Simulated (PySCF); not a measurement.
# One shape, several levels: doublet [C6H12]+

Aim: a comparison of 3 runs (UHF/STO-3G, UHF/3-21G, UB3LYP/6-31G*) of doublet [C6H12]+. Input form: a Python script.

The calculation is run with PySCF 2.14.0.

## Step 1: The structure to begin with

The species is [C6H12]+ (18 atoms), meant as a doublet with charge +1. As SMILES of the parent species, `C=C(C)CCC`. The coordinates come from a GFN2-xTB relaxation. This is one conformer, not always the lowest. That shape belongs to the parent species and isn't relaxed for this state.

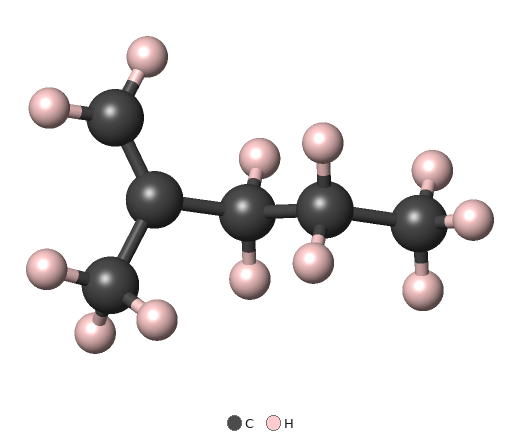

The structure, seen from a chosen angle (carbon dark grey, hydrogen pink).

## Step 2: A single-point energy at UHF/STO-3G (run 1)

Contents of input.py:

```python
from pyscf import gto

system = gto.M(
    atom='''
C     -3.693243     1.252737     1.940900
C     -1.853784    -0.380988     1.495000
C     -0.882238    -2.152133     3.478343
C     -0.572984    -0.543542    -1.038102
C      1.818294     1.090655    -1.118434
C      3.136549     0.916536    -3.671473
H     -4.585005     1.404104     3.764221
H     -4.386754     2.508233     0.496601
H     -1.780216    -1.801344     5.291838
H     -1.252340    -4.101896     2.924824
H      1.154396    -1.941089     3.696285
H     -1.861683     0.099286    -2.515452
H     -0.060717    -2.503226    -1.437250
H      3.119239     0.485830     0.365019
H      1.301095     3.051605    -0.735009
H      4.811148     2.108065    -3.703429
H      1.877008     1.527125    -5.177188
H      3.711271    -1.019942    -4.056713
''',
    max_memory=1860,
    unit='bohr',
    charge=1,
    spin=1,
    verbose=3,
    basis='sto-3g',
)

mf = system.UHF()
mf.conv_tol = 1e-10
mf.kernel()
if not mf.converged:
    mf = mf.newton().run(mf.mo_coeff, mf.mo_occ)

etot = mf.e_tot
print('Final energy', etot)
```

Launch:

```sh
$ OMP_NUM_THREADS=1 python input.py
```

Standard output:

```text
converged SCF energy = -231.159408058944  <S^2> = 0.75493166  2S+1 = 2.0049256
Final energy -231.15940805894408
```

Run time: 0.96 s. Hardware: 1 thread of Arm Neoverse V2, shared host; peak memory 0.12 GiB.

## Step 3: A single-point energy at UHF/3-21G (run 2)

Contents of job.py:

```python
from pyscf import gto, scf

mol = gto.M(
    atom='''
C       -1.954380       0.662920       1.027080
C       -0.980980      -0.201610       0.791120
C       -0.466860      -1.138860       1.840660
C       -0.303210      -0.287630      -0.549340
C        0.962200       0.577150      -0.591850
C        1.659790       0.485010      -1.942860
H       -2.426280       0.743020       1.991940
H       -2.321370       1.327300       0.262790
H       -0.942050      -0.953230       2.800320
H       -0.662710      -2.170630       1.547750
H        0.610880      -1.027180       1.955990
H       -0.985160       0.052540      -1.331120
H       -0.032130      -1.324650      -0.760560
H        1.650630       0.257090       0.193160
H        0.688510       1.614840      -0.388950
H        2.545950       1.115540      -1.959770
H        0.993270       0.808120      -2.739650
H        1.963920      -0.539730      -2.146720
''',
    charge=1,
    spin=1,
    basis='3-21g',
    max_memory=1860,
    verbose=3,
)

mf = scf.UHF(mol)
mf.conv_tol = 1e-10
mf.kernel()
if not mf.converged:
    mf = mf.newton().run(mf.mo_coeff, mf.mo_occ)

etot = mf.e_tot
print('E = %.10f Eh' % etot)
```

Launch:

```sh
$ OMP_NUM_THREADS=1 python job.py
```

Standard output:

```text
converged SCF energy = -232.592187760514  <S^2> = 0.75472726  2S+1 = 2.0047217
E = -232.5921877605 Eh
```

It took 1.6 s on 1 thread of Arm Neoverse V2, shared host; peak memory 0.14 GiB.

## Step 4: The energy at UB3LYP/6-31G(d) (spherical functions) (run 3)

Contents of run.py:

```python
from pyscf import gto, dft

system = gto.M(
    atom='''
C   -1.954380   0.662920   1.027080
C   -0.980980  -0.201610   0.791120
C   -0.466860  -1.138860   1.840660
C   -0.303210  -0.287630  -0.549340
C    0.962200   0.577150  -0.591850
C    1.659790   0.485010  -1.942860
H   -2.426280   0.743020   1.991940
H   -2.321370   1.327300   0.262790
H   -0.942050  -0.953230   2.800320
H   -0.662710  -2.170630   1.547750
H    0.610880  -1.027180   1.955990
H   -0.985160   0.052540  -1.331120
H   -0.032130  -1.324650  -0.760560
H    1.650630   0.257090   0.193160
H    0.688510   1.614840  -0.388950
H    2.545950   1.115540  -1.959770
H    0.993270   0.808120  -2.739650
H    1.963920  -0.539730  -2.146720
''',
    verbose=3,
    spin=1,
    basis='6-31g*',
    max_memory=1860,
    charge=1,
)

mf = dft.UKS(system)
mf.xc = 'b3lyp'
mf.conv_tol = 1e-10
mf.grids.level = 5
mf.kernel()
if not mf.converged:
    mf = mf.newton().run(mf.mo_coeff, mf.mo_occ)

etot = mf.e_tot
print('E(%s) = %.9f' % ('B3LYP', etot))
```

Launch:

```sh
$ OMP_NUM_THREADS=1 python run.py
```

Standard output:

```text
WARN: HOMO -0.301514704680265 >= LUMO -0.301514704680264

converged SCF energy = -235.522037728511  <S^2> = 0.75234764  2S+1 = 2.0023463
E(B3LYP) = -235.522037729
```

Run time: 1.7 min. Hardware: 1 thread of Arm Neoverse V2, shared host; peak memory 0.61 GiB.

## Step 5: Overview of the runs

```tsv
run	level	integration grid	energy (Eh)	HOMO energy (eV)	LUMO energy (eV)	⟨S²⟩	wall time
1	UHF/STO-3G	–	-231.159408	-16.57	-5.31	0.755	0.96 s
2	UHF/3-21G	–	-232.592188	-17.10	-6.58	0.755	1.6 s
3	UB3LYP/6-31G* (spherical functions)	5	-235.522038	-13.57	-11.15	0.752	1.7 min
```

## Step 6: Outcome

```
                                 quantity          value
                      run 3: total energy  -235.52204 Eh
run 3: HOMO energy (highest over α and β)      -13.57 eV
 run 3: LUMO energy (lowest over α and β)      -11.15 eV
                              run 3: ⟨S²⟩          0.752
```

**Reading.** In run 1 the basis is minimal, so the values are rough. All runs together took 1.7 min, the longest 1.7 min.
